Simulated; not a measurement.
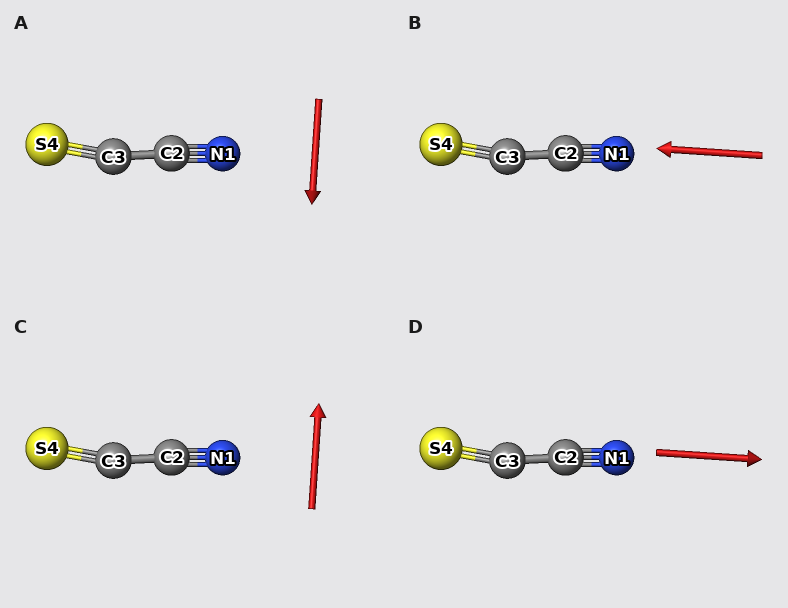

The same molecule four times, each with an arrow. Charge 0, doublet. The geometry was computed by an optimisation with PBE0-D4/def2-TZVP. No frequency run is at hand to confirm it as a minimum. Level of theory: UKS PBE0-D4/def2-TZVP.

> Which arrow points along the dipole moment, from the negative to the positive end?

B. The dipole moment is 2.81 D; it points from the side of N1 to the side of S4 (the outermost atoms at the two ends).

The PBE0-D4/def2-TZVP relaxation behind this (4 atoms in its input) took 3.8 min (wall time) on 2 threads of Arm Neoverse V2. The host was shared, so the time is rough. The program was a development build.
